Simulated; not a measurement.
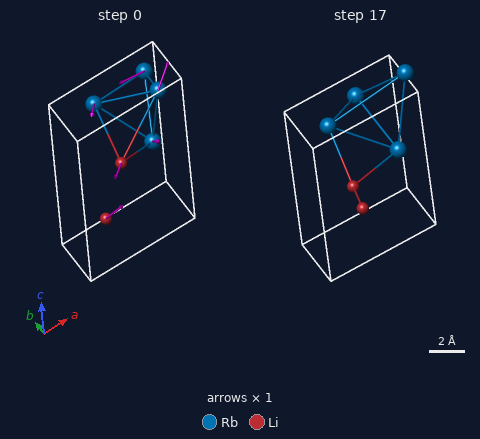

The structure of a crystal of Rb2Li (built on the cubic Laves (C15)_227 type) (coarse preliminary run) before (left) and after (right) a relaxation, at one scale. The purple arrows give the displacements (the part carried along by the change of the cell is left out), at their true length.

Style: ball-and-stick. Shown: the cell of the calculation, reduced to other axes, slightly off an axis. Lengths and directions refer to the drawn axes.

Computed with DFT PBE, scalar-relativistic, plane waves, PAW.

Input file:
```yaml
crystal:
  lattice:
    - [-0.2105689993, 5.9724537334, 5.8693564672]
    - [5.9470377914, -0.1805256543, 5.8393131223]
    - [5.9493176796, 5.9446902765, -0.1828055424]
  atoms:
    - { symbol: Rb, position: [0.132033342, 0.1315903851, 0.1184673598] }
    - { symbol: Rb, position: [0.6097650898, 0.1312802966, 0.1276996127] }
    - { symbol: Rb, position: [0.1583719162, 0.1210229574, 0.6181999755] }
    - { symbol: Rb, position: [0.1274573655, 0.6158751857, 0.1352805915] }
    - { symbol: Li, position: [0.4876850575, 0.5025767559, 0.5141540955] }
    - { symbol: Li, position: [0.734687229, 0.7476544193, 0.736198365] }
basis:
  ecutwfc: 420
kpoints:
  mp_grid: { grid: [4, 4, 4] }
hamiltonian:
  xc: pbe
scf:
  occupations: { method: gaussian, width: 0.1 }
output:
  forces: true
  stress: true
  eigenvalues: true
relax:
  adjacent_minimum: "off"
  f_tol: 0.015
  max_steps: 120
  cell: { stress_tol: 0.15 }
```

Command:
```bash
dft run input.yaml --threads 1 --pin off --max-ram 2560MiB --backend cpu --events-out ev --progress --plain --runs-dir out
```

Question: What changed between the two?

Answer: The run was cut off at its time limit before the relaxation converged, so the last structure is only a point on the way. Rb1 moves most relative to the cell: 1.86 Å roughly along [−2 3 −1]. Largest moves by element: Rb 1.86 Å, Li 1.44 Å. The drawn cell changes as follows: a 8.337 → 8.122 Å (−2.6 %), b 8.376 → 7.858 Å (−6.2 %), c 8.412 → 8.025 Å (−4.6 %), α 61.9° → 60.3°, β 61.7° → 66.0°, γ 62.8° → 64.7°; the volume changes by −10.4 %. Among the contacts that change: Rb1–Rb4 7.448 → 4.874 Å, Rb2–Li5 4.971 → 7.466 Å, Rb1–Rb3 7.226 → 4.749 Å, Rb1–Rb2 7.452 → 4.988 Å. Bond angles that change, for instance: Rb2–Rb1–Rb2 178.1° → 101.7°, Rb3–Rb1–Rb3 174.9° → 109.2°, Rb2–Rb1–Rb4 117.4° → 55.7°. The space group stays P1 (No. 1). The energy falls by 1.142 eV per cell of the calculation in 17 geometry steps. Largest force component: 0.18 eV/Å at the start, 0.062 eV/Å at the end. The pressure goes from 0.00 to 0.00 GPa.

The PBE cell relaxation behind this (6 atoms in its input) was stopped at its time limit after 6.3 min of wall time on one thread of Intel Xeon 6975P-C (Granite Rapids), with a peak memory of 0.75 GiB. The host was shared, so the time is rough. The program was a development build.
